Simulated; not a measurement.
# BaS: the cost of one run

Program: an electronic-structure code. Level of theory: DFT LDA, with the methods named in each step. These are calculated values, not measurements.

### 1 The structure to begin with

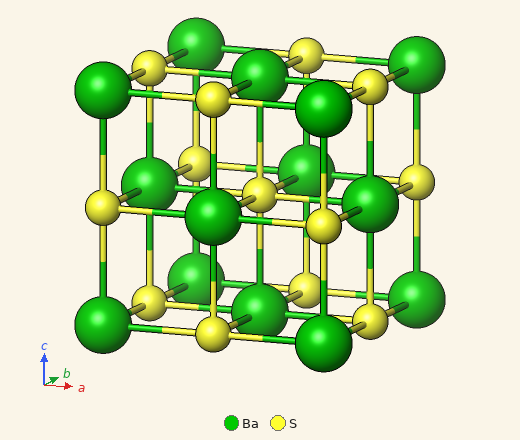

The starting structure, seen slightly off an axis (barium green, sulfur yellow). Atoms on the faces are drawn again on the opposite ones. The cell drawn here is the conventional one.

Structure file:

```xyz
2
Lattice="0.0000 3.2257 3.2257 3.2257 0.0000 3.2257 3.2257 3.2257 0.0000" Properties=species:S:1:pos:R:3 pbc="T T T"
Ba    0.0000    0.0000    0.0000
S     3.2257    3.2257    3.2257
```

Whether this phase is the stable one at these pressures isn't tested.

Atoms are numbered in the order of the input: Ba1, S2.

### 2 The reference volume, LAPW

Input file input.yaml:

```yaml
crystal:
  lattice:
    - [0.0, 3.225675618, 3.225675618]
    - [3.225675618, 0.0, 3.225675618]
    - [3.225675618, 3.225675618, 0.0]
  atoms:
    - { symbol: Ba, position: [0.0, 0.0, 0.0] }
    - { symbol: S, position: [0.5, 0.5, 0.5] }
kpoints:
  mp_grid: { grid: [8, 8, 8] }
  band_path:
    path:
      - [0.0, 0.0, 0.0]
      - [0.5, 0.0, 0.5]
      - [0.625, 0.25, 0.625]
      - [0.375, 0.375, 0.75]
      - [0.0, 0.0, 0.0]
      - [0.5, 0.5, 0.5]
      - [0.5, 0.25, 0.75]
      - [0.5, 0.0, 0.5]
    npoints: 14
scf:
  occupations: { method: fermi_dirac, width: 0.03 }
hamiltonian:
  xc: lda
  pseudopotentials: { kind: all_electron, lapw: { basis_error: 0.001 } }
output:
  forces: true
  stress: true
  eigenvalues: true
  populations: true
```

Launch:

```console
> dft run input.yaml --threads 1 --pin off --max-ram 2048MiB --backend cpu --events-out ev --progress --plain --runs-dir out
```

What time and memory should one allow on 1 thread of Intel Xeon 6975P-C (Granite Rapids), shared host?

About 5.5 s, with a peak of 0.29 GiB.
